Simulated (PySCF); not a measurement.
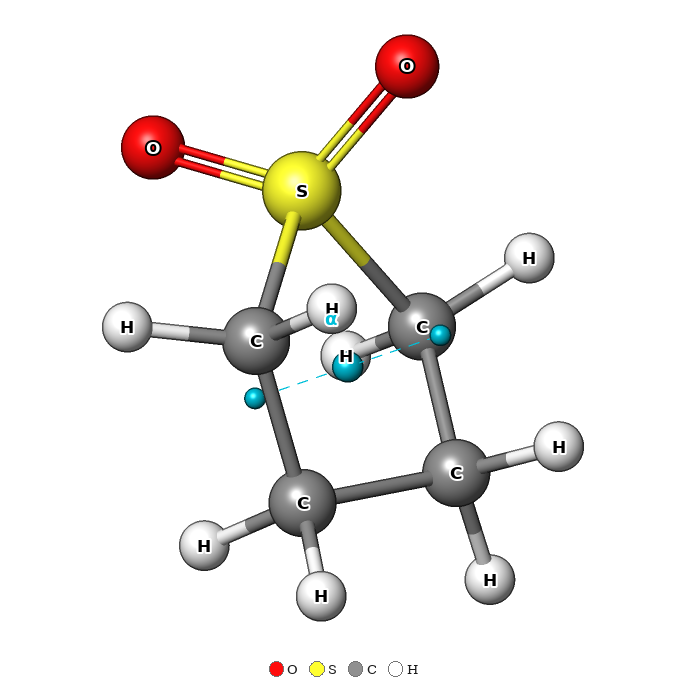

The small points mark where nucleus-independent chemical shifts (NICS) were computed: at the centre of each lettered ring and 1 Å above and below it. The geometry was computed by an optimisation with PBE0-D3(BJ)/def2-SVP. No frequency run is at hand to confirm it as a minimum. Level of theory: GIAO mPW1PW91/pcSseg-1 NMR shielding, non-relativistic, gas phase (PySCF 2.14.0).

Give NICS(0), NICS(1) and the out-of-plane component NICS(1)zz for each ring (means of the two sides).

```
ring  members  NICS(0)  NICS(1)  NICS(1)zz
   α      C4S     −5.3     −3.3       −2.4
```

Values in ppm.

What do the values say about the ring currents?

Ring α: weak, as in a non-aromatic ring. NICS is one index among several.

The mPW1PW91/pcSseg-1 NMR shielding run behind this (15 atoms in its input) took 31 s (wall time) on one thread (processor not recorded).
